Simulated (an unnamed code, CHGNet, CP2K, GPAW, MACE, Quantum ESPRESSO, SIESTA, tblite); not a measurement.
# Which run comes nearest? Wurtzite SiC, size series (72 atoms)

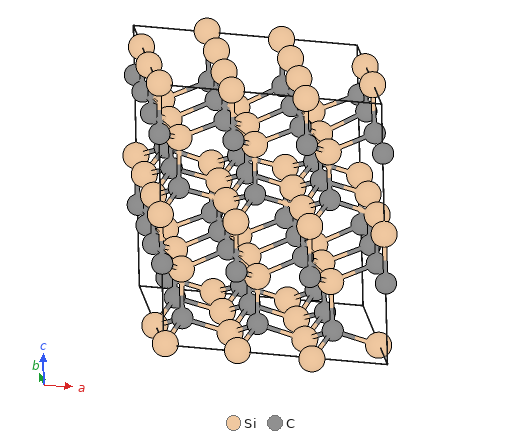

The cell (silicon light orange, carbon grey). Bonds to atoms that aren't drawn are left out. Some periodic images of atoms are drawn too.

The cell holds 72 atoms: 36 Si and 36 C. Cell: a = 9.228 Å, b = 9.228 Å, c = 10.096 Å, α = 90.0°, β = 90.0°, γ = 120.0°. It derives from SiC (wurtzite), repeated 3×3×2. Wurtzite SiC (a = 3.076 Å, c = 5.048 Å), 3 x 3 x 2 conventional cells; ideal positions. Then every atom was moved at random, 0.03 Å r.m.s. a Cartesian component.

Geometry: as built.

The reference, a calculation:

| Item | Value |
| --- | --- |
| method | Kohn-Sham DFT, PBE, SSSP efficiency 1.3.0 pseudopotentials, plane waves (Quantum ESPRESSO 7.5); sssp-pbe-1.3.0-efficiency, cutoffs 45/360 Ry, Γ point |
| r.m.s. force component | 0.9835 eV/Å |
| longest force | 4.47 eV/Å |
| pressure | 5.384 GPa |
| gap (highest filled to lowest empty level) | 1.994 eV |
| time | 89 s on 2 MPI ranks of Arm Neoverse V1, shared host |
| CPU time | 3 min |

Runs, in no order:
A. GPAW PBE, LCAO dzp, h 0.2 Å: Kohn-Sham DFT, PBE, PAW, atomic orbitals (dzp)
B. QE PBE, sssp-1.3.0-efficiency, 45/360 Ry, paro: Kohn-Sham DFT, PBE, SSSP efficiency 1.3.0 pseudopotentials, plane waves
C. CP2K PBE, DZVP-MOLOPT-SR, 157/50 Ry, diagonalisation: Kohn-Sham DFT, PBE, GTH-PBE pseudopotentials, Gaussian and plane waves, DZVP-MOLOPT-SR-GTH, diagonalisation
D. CHGNet 0.3.0 potential: machine-learned interatomic potential CHGNet 0.3.0, trained on PBE(+U) plane-wave data
E. CP2K PBE+D3, DZVP-MOLOPT-SR, 450/50 Ry, diagonalisation: Kohn-Sham DFT, PBE+D3, GTH-PBE pseudopotentials, Gaussian and plane waves, DZVP-MOLOPT-SR-GTH, diagonalisation

**Question.** Rank the runs by how far their forces lie from the reference's, least first.

B, E, C, A, D.

```csv
run,"Δ force, r.m.s. (meV/Å)",share of r.m.s. force (%),CPU time
"B. QE PBE, sssp-1.3.0-efficiency, 45/360 Ry, paro",0.24,0.0244,5.5 min
"E. CP2K PBE+D3, DZVP-MOLOPT-SR, 450/50 Ry, diagonalisation",13.1,1.34,-
"C. CP2K PBE, DZVP-MOLOPT-SR, 157/50 Ry, diagonalisation",29.7,3.02,-
"A. GPAW PBE, LCAO dzp, h 0.2 Å",51.0,5.19,-
D. CHGNet 0.3.0 potential,480,48.8,-
```

Machine-learned potentials mimic data converged in k, so the reference's own k-point error enters their differences. The electronic-structure runs sample only Γ, in a cell whose shortest periodic width is 8 Å.

[Logs are printed without paths, hosts, clocks, repeated set-up lines and the standing remarks that a program may print on its own settings, such as how far it seeks lower states.]

[Hosts, paths, dates, database ids (printed as entryN), source tags and the programs' standing remarks are cut or masked in the printed files.]
